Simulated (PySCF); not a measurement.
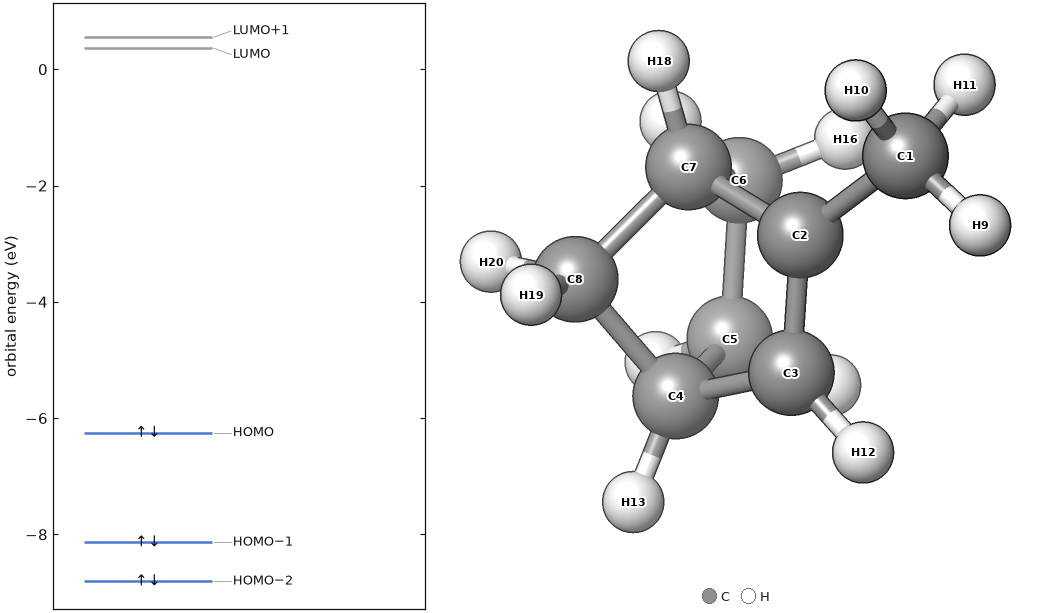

C₈H₁₂, SMILES CC1=C[C@@H]2CC[C@H]1C2. Kohn-Sham orbital energies near the frontier, B3LYP/def2-SVPD (IEF-PCM chloroform) with PySCF, at a PBE0-D3(BJ)/def2-SVP geometry (no frequency check); empty levels in grey, levels within 0.03 eV side by side.

Q: Where do the frontier orbitals lie?

A: HOMO at −6.25 eV, LUMO at 0.36 eV, 6.62 eV apart.

Q: How far below the HOMO does the next level lie?

A: 1.88 eV.

Q: List the levels with the atoms that carry most of them (a dash for levels above zero or within 0.03 eV of another, where shares mean little).

A:
```csv
orbital,energy (eV),Löwdin shares
LUMO+1,0.55,–
LUMO,0.36,–
HOMO,−6.25,"C3 33 %, C2 30 %, C1 6 %"
HOMO−1,−8.14,"C7 14 %, C6 11 %, C4 10 %"
HOMO−2,−8.81,"C7 20 %, C4 16 %, C8 14 %"
```

Caveats: empty levels above zero depend strongly on the basis.

Time and hardware: the TDDFT B3LYP/def2-SVPD run behind this (20 atoms in its input) took 50 s of wall time on one thread of Arm Neoverse V1, with a peak memory of 1.1 GiB. The host was shared with other jobs, which can slow a run.
